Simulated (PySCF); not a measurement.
Input file:

```
{"job": {"kind": "nmr", "xc": "PBE0", "basis": "pcSseg-1"}, "charge": 0, "multiplicity": 1}
O      2.442695    -1.508897    -0.396374
C      1.506630    -0.550415    -0.150253
C      1.770071     0.760010     0.172953
N      0.587866     1.438535     0.351831
C     -0.441237     0.578064     0.145770
C     -1.853668     0.591043     0.159887
C     -2.351920    -0.634381    -0.141750
S     -1.143116    -1.841330    -0.451697
C      0.102499    -0.670641    -0.169181
H      1.991818    -2.336797    -0.595204
H      2.718830     1.242027     0.285101
H      0.513668     2.410891     0.594104
H     -2.463875     1.448398     0.378631
H     -3.380939    -0.926977    -0.205983
```

Command:

```sh
OMP_NUM_THREADS=1 python probes_run.py task.json out
```

Geometry: GFN2-xTB.

Computed with PySCF, PBE0/pcSseg-1, SCF density, gas phase, non-relativistic.

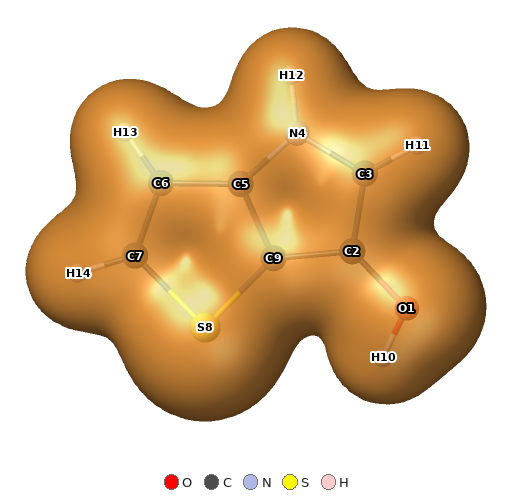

C6H5NOS (SMILES Oc1c[nH]c2ccsc12). Isosurface of the electron density at 0.05 e/Å³ (orange), seen at a tilt.

What does this surface tell about the bonding?

At this value the surface is in one piece. It bridges the sampled C–C (1.36 Å), C–N (1.36 Å), C–O (1.36 Å) and C–S (1.73 Å) contacts, where the density stays above the isovalue. On the grid the lowest density along these lines, outside the cores, is 2.2 e/Å³ (C–C, 1.36 Å), 2.1 e/Å³ (C–N, 1.36 Å), 2 e/Å³ (C–O, 1.36 Å) and 1.4 e/Å³ (C–S, 1.73 Å).

The PBE0/pcSseg-1 NMR shielding run behind this (14 atoms in its input) took 31 s of wall time on one thread of Arm Neoverse V1, with a peak memory of 0.83 GiB. The host was shared with other jobs, which can slow a run.
